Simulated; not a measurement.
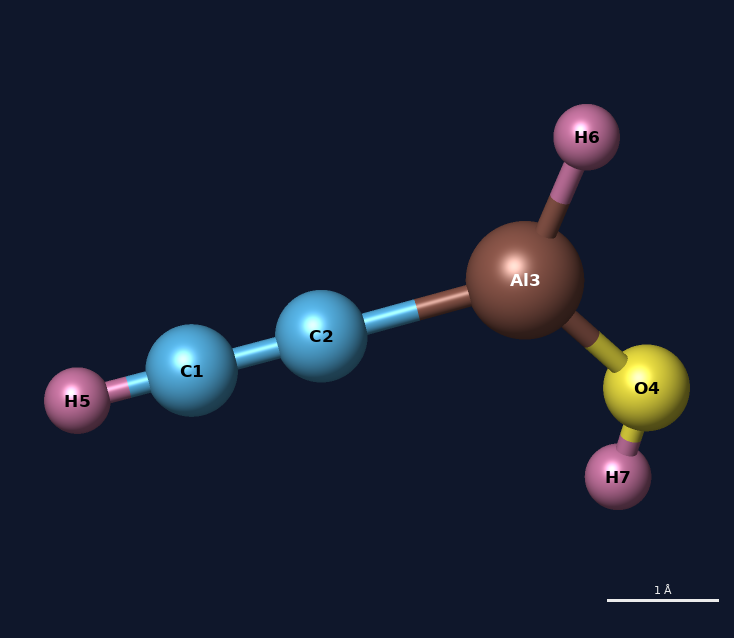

The atoms are numbered. Computed geometry: PBE0-D4/def2-TZVP optimisation. No frequency run is at hand to confirm it as a minimum.

What are the angles C2–C1–H5, C1–C2–Al3, C2–Al3–O4, C2–Al3–H6, O4–Al3–H6, Al3–O4–H7?

```tsv
angle	degrees
C2–C1–H5	179.9
C1–C2–Al3	179.4
C2–Al3–O4	119.4
C2–Al3–H6	122.9
O4–Al3–H6	117.7
Al3–O4–H7	123.0
```

The PBE0-D4/def2-TZVP run behind this (7 atoms in its input) took 13 s (wall time) on 2 threads of Arm Neoverse V2. The host was shared, and the program was a development build.
